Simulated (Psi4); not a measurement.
**Single-point calculation, with input and output: SiH2OF2**

SiH2OF2, SMILES O[SiH](F)F, computed with MP2/cc-pVTZ, RHF (Psi4 1.11).

The geometry comes from this level: PBE0-D4/def2-TZVP.

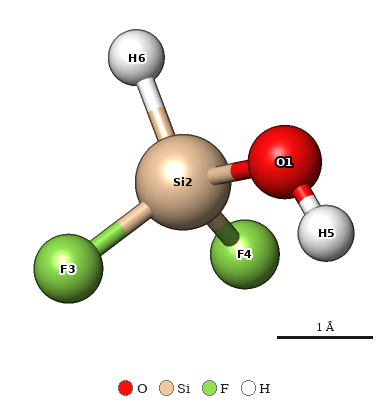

The structure as given in the input (ball-and-stick view, seen at a tilt; atoms are numbered from 1 in the order of the input). Bond lengths as drawn: F–Si 1.58 Å, H–O 0.96 Å, H–Si 1.46 Å and O–Si 1.61 Å.

Input file (run.py)
```python
import psi4

psi4.set_memory('1600 MB')
psi4.set_num_threads(1)
psi4.core.set_output_file('psi4.out', False)

m = psi4.geometry("""
0 1
O      0.027700     1.137900    -0.556400
Si     0.121400    -0.236200     0.285200
F      0.731800    -1.405100    -0.592400
F     -1.315500    -0.739700     0.722100
H     -0.477400     1.183000    -1.369500
H      0.954100    -0.003800     1.464900
units angstrom
symmetry c1
""")

psi4.set_options({
    'basis': 'cc-pVTZ',
    'scf_type': 'df',
    'num_frozen_docc': 8,
    'orbital_optimizer_package': 'ooo',
})

e, wfn = psi4.energy('mp2', return_wfn=True)
print(f'mp2 energy: {e:.10f} Eh')
for k, v in sorted(psi4.core.scalar_variables().items()):
    print(f'{k:45s} {v:18.10f}')
```

Hardware: 1 thread of AMD EPYC (Zen 3), 24 GiB of memory available, shared host.

Launched with:
```bash
python run.py
```

Output
```
=> Loading Basis Set <=

    Name: CC-PVTZ
    Role: ORBITAL
    Keyword: BASIS

         ---------------------------------------------------------
                                   SCF
                              RHF Reference
                        1 Threads,   1525 MiB Core
         ---------------------------------------------------------

  ==> Geometry <==

    Molecular point group: c1
    Full point group: C1

    Geometry (in Angstrom), charge = 0, multiplicity = 1:

       Center              X                  Y                   Z               Mass
    ------------   -----------------  -----------------  -----------------  -----------------
         O            0.108304111898     1.470901350789    -0.575923749077    15.994914619570
         SI           0.202004111898     0.096801350789     0.265676250923    27.976926534650
         F            0.812404111898    -1.072098649211    -0.611923749077    18.998403162730
         F           -1.234895888102    -0.406698649211     0.702576250923    18.998403162730
         H           -0.396795888102     1.516001350789    -1.389023749077     1.007825032230
         H            1.034704111898     0.329201350789     1.445376250923     1.007825032230

  Running in c1 symmetry.

  Rotational constants: A =      0.23987  B =      0.22862  C =      0.13559 [cm^-1]
  Rotational constants: A =   7191.16528  B =   6853.78269  C =   4064.84234 [MHz]
  Nuclear repulsion =  188.413949648360358

  Charge       = 0
  Multiplicity = 1
  Electrons    = 42
  Nalpha       = 21
  Nbeta        = 21

  ==> Algorithm <==

  SCF Algorithm Type is DF.
  DIIS enabled.
  MOM disabled.
  Fractional occupation disabled.
  Guess Type is SAD.
  Energy threshold   = 1.00e-08
  Density threshold  = 1.00e-08
  Integral threshold = 1.00e-12

  ==> Primary Basis <==

  Basis Set: CC-PVTZ
    Blend: CC-PVTZ
    Number of shells: 54
    Number of basis functions: 152
    Number of Cartesian functions: 174
    Spherical Harmonics?: true
    Max angular momentum: 3

   => Loading Basis Set <=

    Name: (CC-PVTZ AUX)
    Role: JKFIT
    Keyword: DF_BASIS_SCF

  ==> Integral Setup <==

  DFHelper Memory: AOs need 0.077 GiB; user supplied 1.118 GiB.
  SCF_SUBTYPE=INCORE selected. In-core MEM_DF algorithm will be used.
  Using in-core AOs.

  ==> MemDFJK: Density-Fitted J/K Matrices <==

    J tasked:                   Yes
    K tasked:                   Yes
    wK tasked:                   No
    Memory [MiB]:              1144
    Algorithm:                 Core
    Schwarz Cutoff:           1E-12
    Mask sparsity (%):       1.0561
    Fitting Condition:        1E-10

   => Auxiliary Basis Set <=

  Basis Set: (CC-PVTZ AUX)
    Blend: CC-PVTZ-JKFIT
    Number of shells: 132
    Number of basis functions: 418
    Number of Cartesian functions: 503
    Spherical Harmonics?: true
    Max angular momentum: 4

  Minimum eigenvalue in the overlap matrix is 1.8027268868E-03.
  Reciprocal condition number of the overlap matrix is 3.5385035329E-04.
    Using symmetric orthogonalization.

  ==> Pre-Iterations <==

  SCF Guess: Superposition of Atomic Densities via on-the-fly atomic UHF (no occupation information).

   -------------------------
    Irrep   Nso     Nmo
   -------------------------
     A        152     152
   -------------------------
    Total     152     152
   -------------------------

  ==> Iterations <==

                           Total Energy        Delta E     RMS |[F,P]|

   @DF-RHF iter SAD:  -563.13505474501630   -5.63135e+02   0.00000e+00
   @DF-RHF iter   1:  -564.04643268645714   -5.64046e+02   3.79794e-03 ADIIS+DIIS
   @DF-RHF iter   2:  -564.12333591489653   -7.69032e-02   2.41218e-03 EDIIS+DIIS
   @DF-RHF iter   3:  -564.16013964796366   -3.68037e-02   1.69429e-04 ADIIS+DIIS
   @DF-RHF iter   4:  -564.16061465440089   -4.75006e-04   4.09915e-05 DIIS
   @DF-RHF iter   5:  -564.16064033135365   -2.56770e-05   1.54872e-05 DIIS
   @DF-RHF iter   6:  -564.16064333272948   -3.00138e-06   5.72639e-06 DIIS
   @DF-RHF iter   7:  -564.16064378873034   -4.56001e-07   1.42159e-06 DIIS
   @DF-RHF iter   8:  -564.16064382833906   -3.96087e-08   5.63137e-07 DIIS
   @DF-RHF iter   9:  -564.16064383357866   -5.23960e-09   1.33410e-07 DIIS
   @DF-RHF iter  10:  -564.16064383390028   -3.21620e-10   3.95556e-08 DIIS
   @DF-RHF iter  11:  -564.16064383392745   -2.71712e-11   1.43256e-08 DIIS
   @DF-RHF iter  12:  -564.16064383393689   -9.43601e-12   3.97923e-09 Converged
  Energy and wave function converged.

  ==> Post-Iterations <==

    Orbital Energies [Eh]
    ---------------------

    Doubly Occupied:

       1A    -68.868970     2A    -26.300373     3A    -26.300341
       4A    -20.586924     5A     -6.206949     6A     -4.315311
       7A     -4.314995     8A     -4.313791     9A     -1.615593
      10A     -1.594998    11A     -1.376343    12A     -0.816227
      13A     -0.746063    14A     -0.726383    15A     -0.702529
      16A     -0.688039    17A     -0.668388    18A     -0.649879
      19A     -0.581784    20A     -0.550875    21A     -0.542418

    Virtual:

      22A      0.134639    23A      0.183326    24A      0.186914
      25A      0.228344    26A      0.248570    27A      0.287890
      28A      0.389456    29A      0.392172    30A      0.430443
      31A      0.489997    32A      0.495291    33A      0.511255
      34A      0.579162    35A      0.619724    36A      0.677617
      37A      0.690654    38A      0.794693    39A      0.801987
      40A      0.869116    41A      0.928249    42A      0.944617
      43A      0.978943    44A      0.987774    45A      1.018410
      46A      1.064661    47A      1.071749    48A      1.105409
      49A      1.133608    50A      1.167926    51A      1.188888
      52A      1.258791    53A      1.286172    54A      1.306429
      55A      1.312105    56A      1.330118    57A      1.408633
      58A      1.438719    59A      1.477195    60A      1.538254
      61A      1.554640    62A      1.619564    63A      1.646794
      64A      1.757725    65A      1.776295    66A      1.855296
      67A      1.959279    68A      2.086843    69A      2.169083
      70A      2.179331    71A      2.309508    72A      2.348064
      73A      2.385908    74A      2.509822    75A      2.519873
      76A      2.546738    77A      2.665170    78A      2.788081
      79A      2.791190    80A      2.868900    81A      2.893488
      82A      2.913813    83A      2.975260    84A      3.022318
      85A      3.078660    86A      3.207677    87A      3.257398
      88A      3.518478    89A      3.542352    90A      3.660621
      91A      3.661924    92A      3.846449    93A      3.893234
      94A      3.963063    95A      4.014210    96A      4.107991
      97A      4.112508    98A      4.193580    99A      4.294915
     100A      4.303843   101A      4.350925   102A      4.504715
     103A      4.528325   104A      4.804091   105A      4.973560
     106A      5.198255   107A      5.217872   108A      5.234148
     109A      5.244263   110A      5.310152   111A      5.465288
     112A      5.580387   113A      5.639274   114A      5.822620
     115A      5.892955   116A      5.918500   117A      6.000760
     118A      6.932836   119A      7.010308   120A      7.028185
     121A      7.034430   122A      7.116996   123A      7.133412
     124A      7.362683   125A      7.373248   126A      7.382603
     127A      7.385518   128A      7.390491   129A      7.396299
     130A      7.414214   131A      7.427661   132A      7.435560
     133A      7.438158   134A      7.448817   135A      7.452115
     136A      7.489185   137A      7.506483   138A      7.547087
     139A      7.759451   140A      8.911135   141A      8.914885
     142A      8.937782   143A      8.999194   144A      9.212573
     145A      9.229868   146A      9.242862   147A      9.294660
     148A      9.367289   149A      9.374499   150A     11.630035
     151A     11.653965   152A     11.903192

    Final Occupation by Irrep:
              A
    DOCC [    21 ]
    NA   [    21 ]
    NB   [    21 ]

  @DF-RHF Final Energy:  -564.16064383393814

   => Energetics <=

    Nuclear Repulsion Energy =            188.4139496483603580
    One-Electron Energy =               -1160.2148363592127680
    Two-Electron Energy =                 407.6402428769142716
    Total Energy =                       -564.1606438339381384

Computation Completed

Properties will be evaluated at   0.000000,   0.000000,   0.000000 [a0]

Properties computed using the SCF density matrix

 Multipole Moments:

 ------------------------------------------------------------------------------------
     Multipole            Electronic (a.u.)      Nuclear  (a.u.)        Total (a.u.)
 ------------------------------------------------------------------------------------

 L = 1.  Multiply by 2.5417464519 to convert [e a0] to [Debye]
 Dipole X            :         -1.0492799            1.0015033           -0.0477767
 Dipole Y            :         -2.7483585            3.1340290            0.3856705
 Dipole Z            :         -0.2425750           -0.0296639           -0.2722389
 Magnitude           :                                                    0.4744875

 ------------------------------------------------------------------------------------

	total time  =          3 seconds =       0.05 minutes

  //>>>>>>>>>>>>>>>>>>>>>>>>>>>>>>>>>>>//
  //               DFMP2               //
  //<<<<<<<<<<<<<<<<<<<<<<<<<<<<<<<<<<<//

   => Loading Basis Set <=

    Name: (CC-PVTZ AUX)
    Role: RIFIT
    Keyword: DF_BASIS_MP2

	 --------------------------------------------------------
	                          DF-MP2
	      2nd-Order Density-Fitted Moller-Plesset Theory
	              RMP2 Wavefunction,   1 Threads

	 --------------------------------------------------------

   => Auxiliary Basis Set <=

  Basis Set: (CC-PVTZ AUX)
    Blend: CC-PVTZ-RI
    Number of shells: 121
    Number of basis functions: 425
    Number of Cartesian functions: 529
    Spherical Harmonics?: true
    Max angular momentum: 4

	 --------------------------------------------------------
	                 NBF =   152, NAUX =   425
	 --------------------------------------------------------
	   CLASS    FOCC     OCC    AOCC    AVIR     VIR    FVIR
	   PAIRS       8      21      13     131     131       0
	 --------------------------------------------------------

	-----------------------------------------------------------
	 ==================> DF-MP2 Energies <====================
	-----------------------------------------------------------
	 Reference Energy          =    -564.1606438339381384 [Eh]
	 Singles Energy            =      -0.0000000000000000 [Eh]
	 Same-Spin Energy          =      -0.2202646774674220 [Eh]
	 Opposite-Spin Energy      =      -0.6395622587897088 [Eh]
	 Correlation Energy        =      -0.8598269362571308 [Eh]
	 Total Energy              =    -565.0204707701952884 [Eh]
	-----------------------------------------------------------
	 ================> DF-SCS-MP2 Energies <==================
	-----------------------------------------------------------
	 SCS Same-Spin Scale       =       0.3333333333333333 [-]
	 SCS Opposite-Spin Scale   =       1.2000000000000000 [-]
	 SCS Same-Spin Energy      =      -0.0734215591558073 [Eh]
	 SCS Opposite-Spin Energy  =      -0.7674747105476506 [Eh]
	 SCS Correlation Energy    =      -0.8408962697034579 [Eh]
	 SCS Total Energy          =    -565.0015401036415597 [Eh]
	-----------------------------------------------------------

	total time  =          0 seconds =       0.00 minutes
```

Standard output
```
mp2 energy: -565.0204707702 Eh
CURRENT CORRELATION ENERGY                         -0.8598269363
CURRENT ENERGY                                   -565.0204707702
CURRENT REFERENCE ENERGY                         -564.1606438339
CUSTOM SCS-MP2 CORRELATION ENERGY                  -0.8408962697
CUSTOM SCS-MP2 TOTAL ENERGY                      -565.0015401036
HF KINETIC ENERGY                                 563.8912534125
HF POTENTIAL ENERGY                             -1128.0518972464
HF TOTAL ENERGY                                  -564.1606438339
HF VIRIAL RATIO                                     2.0004777347
MP2 CORRELATION ENERGY                             -0.8598269363
MP2 DOUBLES ENERGY                                 -0.8598269363
MP2 OPPOSITE-SPIN CORRELATION ENERGY               -0.6395622588
MP2 SAME-SPIN CORRELATION ENERGY                   -0.2202646775
MP2 SINGLES ENERGY                                 -0.0000000000
MP2 TOTAL ENERGY                                 -565.0204707702
NUCLEAR REPULSION ENERGY                          188.4139496484
ONE-ELECTRON ENERGY                             -1160.2148363592
SCF ITERATION ENERGY                             -564.1606438339
SCF ITERATIONS                                     12.0000000000
SCF TOTAL ENERGY                                 -564.1606438339
SCS-MP2 CORRELATION ENERGY                         -0.8408962697
SCS-MP2 TOTAL ENERGY                             -565.0015401036
TWO-ELECTRON ENERGY                               407.6402428769
```

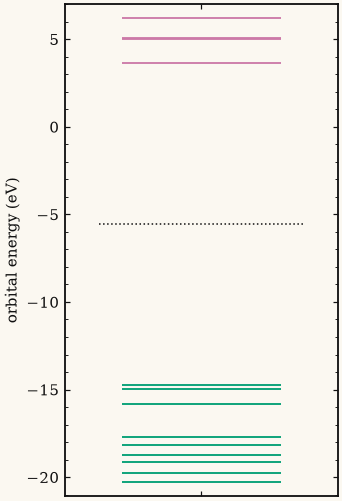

Orbital energies near the frontier (SCF reference); the dotted line parts filled from empty levels, and levels within 0.02 eV of each other stand side by side. Highest filled −14.76 eV, lowest empty 3.66 eV, 18.42 eV apart.

Summary

```tsv
quantity	value
outcome	converged
total energy	−565.020471 hartree
SCF energy	−564.160644 hartree
MP2 energy	−565.020471 hartree
correlation energy	−0.859827 hartree
basis functions	152
HOMO of the SCF reference	−14.76 eV
LUMO of the SCF reference	3.66 eV
wall time	4.5 s
peak memory	0.35 GiB
```
